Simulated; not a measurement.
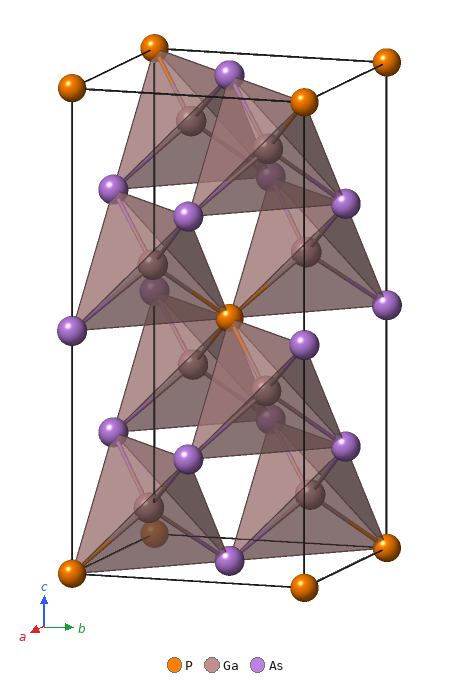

The figure gives a polyhedral picture of the atoms, viewed slightly off an axis. The conventional unit cell is outlined; an atom on or near a face, edge or corner is repeated at each equivalent position.

Ga$_{4}$As$_{3}$P, space group I-42m (No. 121), a = 5.612 Å, b = 5.612 Å, c = 11.221 Å, α = 90.00°, β = 90.00°, γ = 90.00°. The structure comes from a structure type filled with these elements by a generator (whether the compound takes this form wasn't checked). Earlier steps of the study may have refined or changed the cell and positions. It was run through an electronic-structure code as a DFT input.

This one geometry was computed with an electronic-structure code (DFT, plane waves, PAW) at five levels of theory: r2SCAN, HSE06, PBE0, PBE with spin-orbit coupling and PBE. It was relaxed beforehand with r2SCAN.

Q: Which level gives the highest pressure at this volume, and what does that say about its equilibrium volume?

A: Highest: PBE with spin-orbit coupling (2.7 GPa) and PBE (2.7 GPa), which points to the largest equilibrium volume. Lowest, with the smallest volume: r2SCAN (0.0 GPa) and PBE0 (0.4 GPa). Levels within 0.5 GPa of each other can't be told apart.

Q: How does the band gap change with the level of theory?

A: PBE with spin-orbit coupling: a gap of 0.70 eV, direct; PBE: a gap of 0.79 eV, direct; r2SCAN: a gap of 1.29 eV, direct; HSE06: a gap of 1.69 eV, direct; PBE0: a gap of 2.28 eV, direct.

Q: Collect the results in a table.

A:
| level | cutoff (eV) | k-mesh of the run's cell | gap (eV) | pressure (GPa) |
| --- | --- | --- | --- | --- |
| r2SCAN | 500 | 6×6×6 | 1.29 | 0.0 |
| HSE06 | 420 | 4×4×4 | 1.69 | 0.6 |
| PBE0 | 420 | 4×4×4 | 2.28 | 0.4 |
| PBE with spin-orbit coupling | 420 | 6×6×6 | 0.70 | 2.7 |
| PBE | 420 | 6×6×6 | 0.79 | 2.7 |

Gaps are taken on the k-mesh, the band path or extra points of each run.

Run times: 5 timed runs behind this (inputs of 8 atoms) needed 16 to 99 s of wall time each (median 29 s), on 2 threads of AMD EPYC 7R13 (Zen 3), plus one NVIDIA H100 GPU for 3 of the runs. Of these: r2SCAN single point, 28 s on 2 threads; PBE band structure, 29 s on 2 threads; PBE0 single point, 87 s on one NVIDIA H100 GPU, with 2 threads; HSE06 single point, 99 s on one NVIDIA H100 GPU, with 2 threads. The times give a sense of scale, and aren't a controlled comparison. The hosts were shared, and the program was a development build.
